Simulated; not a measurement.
# CH3FISi (SMILES C[Si](F)I) at UPBE0/def2-SVP (core potential)

What is the vertical doublet–quartet gap of CH3FISi at UPBE0/def2-SVP (core potential)? 

The calculation is run with an electronic-structure code.

74 further runs of the same task are left out: 74 set aside as unsound or not needed. Runs told in other sessions of the task aren't counted.

### 1 Starting point

CH3FISi has 7 atoms, charge 0, and is taken as a doublet. As SMILES, `C[Si](F)I`. The coordinates come from a PBE0-D4/def2-TZVP relaxation.

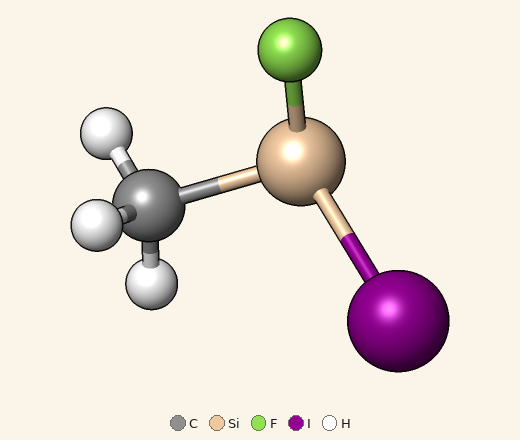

The structure, seen from a chosen angle (carbon grey, silicon light orange, fluorine green, iodine purple, hydrogen white).

### 2 A single-point energy at UPBE0/def2-SVP (core potential)

job.yaml

```yaml
crystal:
  periodic: [false, false, false]
  atoms:
    - symbol: C
      position_ang: [0.099900, 0.868100, -0.070100]
    - symbol: Si
      position_ang: [0.348000, -0.951000, -0.395700]
    - symbol: F
      position_ang: [1.256700, -1.535600, 0.788400]
    - symbol: I
      position_ang: [-1.794600, -2.136900, -0.365700]
    - symbol: H
      position_ang: [-0.550900, 1.302300, -0.830400]
    - symbol: H
      position_ang: [-0.360500, 1.001300, 0.912800]
    - symbol: H
      position_ang: [1.062800, 1.383900, -0.084900]
basis:
  gaussian: {orbitals: def2-SVP}
magnetization: {spin_polarized: true, initial_magnetization: 1}
hamiltonian: {xc: pbe0}
accuracy: high
output: {orbitals: {seedname: orbitals}}
```

On the command line:

```
$ dft run job.yaml --threads 1 --pin off --max-ram 2610MiB --events-out events.jsonl --progress --plain --runs-dir runs
```

Log:

```text
Warning: RAYON_NUM_THREADS=1 ignored (pool sized by the plan → 1); use --threads N
Functional definition: PBE0
  name "PBE0"
  parameter a = 0.25
  parameter kappa = 0.804
  parameter beta = 0.06672455060314922
  exchange = (1 - a)*pbe_x(kappa = kappa, mu = beta*pi^2/3) + a*exact_x
  correlation = pbe_c(beta = beta)
1976 factors; integrals over basis functions are off by at most 3.8e-9 eV
mean field evaluation 1: about -19765.4313 eV, gradient 3.4e1 eV
mean field evaluation 2: about -19762.3460 eV, gradient 4.3e1 eV
mean field evaluation 4: about -19770.4912 eV, gradient 2.0e0 eV
mean field evaluation 8: about -19770.6574 eV, gradient 2.6e-1 eV
mean field evaluation 16: about -19770.6580 eV, gradient 1.0e-4 eV
mean field -19770.65795531 eV, -726.5582788245 hartree, gradient 6.2e-8 eV, S^2 0.752072; 0 other end points of the search recorded, 0 dependent functions left out
reference -19770.65795754 eV, -726.5582789064 hartree; 29, 28 occupied and 58, 59 virtual orbitals, 1976 factors
Total energy: -19770.65795754 eV, -726.5582789064 hartree
```

Run time: 17 s. Hardware: 1 thread of Arm Neoverse V2, shared host; peak memory 0.46 GiB.

### 3 The quartet at the same level

input.yaml

```yaml
crystal:
  periodic: [false, false, false]
  atoms:
    - {symbol: C, position_ang: [0.099900, 0.868100, -0.070100]}
    - {symbol: Si, position_ang: [0.348000, -0.951000, -0.395700]}
    - {symbol: F, position_ang: [1.256700, -1.535600, 0.788400]}
    - {symbol: I, position_ang: [-1.794600, -2.136900, -0.365700]}
    - {symbol: H, position_ang: [-0.550900, 1.302300, -0.830400]}
    - {symbol: H, position_ang: [-0.360500, 1.001300, 0.912800]}
    - {symbol: H, position_ang: [1.062800, 1.383900, -0.084900]}
basis:
  gaussian:
    orbitals: def2-SVP
hamiltonian:
  xc: pbe0
accuracy: high
output: {orbitals: {seedname: orbitals}}
magnetization:
  spin_polarized: true
  initial_magnetization: 3
```

On the command line:

```
$ dft run input.yaml --threads 1 --pin off --max-ram 2610MiB --events-out events.jsonl --progress --plain --runs-dir runs
```

Log:

```text
Warning: RAYON_NUM_THREADS=1 ignored (pool sized by the plan → 1); use --threads N
Functional definition: PBE0
  name "PBE0"
  parameter a = 0.25
  parameter kappa = 0.804
  parameter beta = 0.06672455060314922
  exchange = (1 - a)*pbe_x(kappa = kappa, mu = beta*pi^2/3) + a*exact_x
  correlation = pbe_c(beta = beta)
1976 factors; integrals over basis functions are off by at most 3.8e-9 eV
mean field evaluation 1: about -19757.4895 eV, gradient 3.7e1 eV
mean field evaluation 2: about -19742.5503 eV, gradient 6.0e1 eV
mean field evaluation 4: about -19764.2061 eV, gradient 3.1e0 eV
mean field evaluation 8: about -19764.4531 eV, gradient 6.2e-1 eV
mean field evaluation 16: about -19764.4577 eV, gradient 5.4e-2 eV
mean field evaluation 32: about -19764.3913 eV, gradient 2.2e0 eV
mean field -19764.46622553 eV, -726.3307369519 hartree, gradient 2.3e-8 eV, S^2 3.754156; 6 other end points of the search recorded, 0 dependent functions left out
reference -19764.46622795 eV, -726.3307370408 hartree; 30, 27 occupied and 57, 60 virtual orbitals, 1976 factors
Total energy: -19764.46622795 eV, -726.3307370408 hartree
```

Run time: 43 s. Hardware: 1 thread of Arm Neoverse V2, shared host; peak memory 0.5 GiB.

### 4 What came out

At UPBE0/def2-SVP (core potential):

| quantity | value |
| --- | --- |
| doublet: total energy | -726.55828 Eh |
| doublet: HOMO energy (highest over α and β) | -6.30 eV |
| doublet: LUMO energy (lowest over α and β) | -2.79 eV |
| doublet: ⟨S²⟩ | 0.752 |
| quartet: total energy | -726.33074 Eh |
| quartet: HOMO energy (highest over α and β) | -1.87 eV |
| quartet: ⟨S²⟩ | 3.754 |
| vertical energy of the quartet above the doublet | 6.192 eV |

In words: At this shape the quartet lies 6.19 eV (143 kcal/mol) above the doublet.
